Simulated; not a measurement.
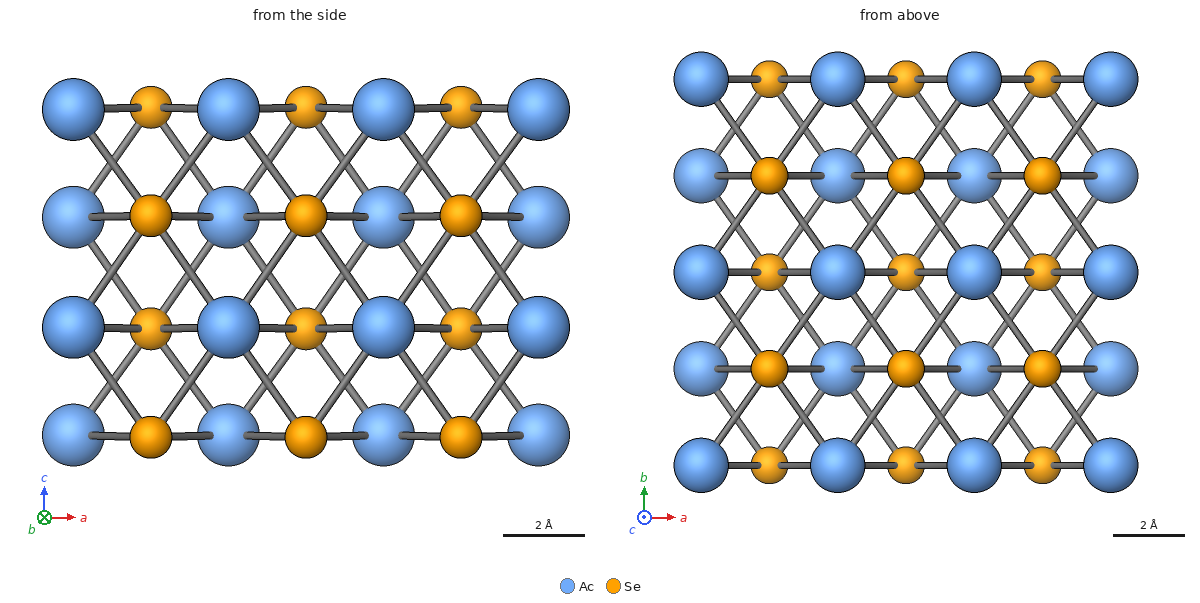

A ball-and-stick picture of a periodic slab, seen from the side and from above. The surface normal points up in side views; the vacuum is left out. 3×2 cells are drawn in the plane, with atoms at the edges repeated.

The cell holds 4 Ac, 4 Se. The slab was cut from bulk AcSe (Pm-3m).

**Which atoms form the outer planes?**

The top face ends in Ac and Se, the bottom face in Ac and Se. The two faces are alike.

**Read the thickness off the scale bar.**

About 8 Å from the lowest to the highest atom.

**Give the sequence of planes from the top.**

Four planes: AcSe / AcSe / AcSe / AcSe.

**Along which plane was the crystal cut?**

(1 1 0).

Results below were computed with DFT PBE, scalar-relativistic, plane waves, PAW; the settings were 600 eV cutoff, a 9×7×1 k-point mesh, Gaussian smearing of 0.1 eV, no spin polarisation.

**State the work functions.**

2.08 eV on both faces.

It goes back to a structure type filled with these elements by a generator (whether the compound takes this form wasn't checked); a slab was cut from it. The atoms were relaxed in a fixed cell with the program, DFT PBE, scalar-relativistic, plane waves, PAW.

Timing: the PBE relaxation behind this (8 atoms in its input) needed 7.8 min (wall time) on 2 threads of Arm Neoverse V2, with a peak memory of 2.4 GiB. Command: `dft run input.yaml --threads 2 --pin off --max-ram 5632MiB --backend cpu --events-out ev --progress --plain --runs-dir out`. The host was shared, so the time is rough. The program was a development build.
